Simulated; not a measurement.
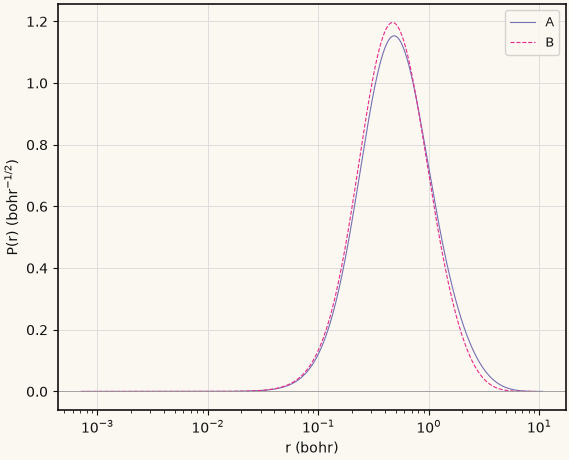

Two nuclei with the same 69 electrons, [Xe] 4f14 6s1 (high spin), were computed: Lu²⁺; Yb⁺. All numbers are computed, not measured: scalar-relativistic Kohn-Sham, LB94 model potential, spin-polarised, spherical densities, finite nucleus (the in-house radial solver).

The plot shows P(r) = r R(r) of the 4f down orbital in both runs (large components where relativistic).

Question: Assign A and B.

Answer: A is Yb⁺ (⟨r⟩ = 0.771 bohr, eigenvalue −17.4 eV); B is Lu²⁺ (⟨r⟩ = 0.710 bohr, eigenvalue −35.8 eV). The larger nuclear charge pulls the orbital in.

Time and hardware: of two timed runs behind this, the shorter took 16 s of wall time and the longer 17 s, on one thread (processor not recorded).
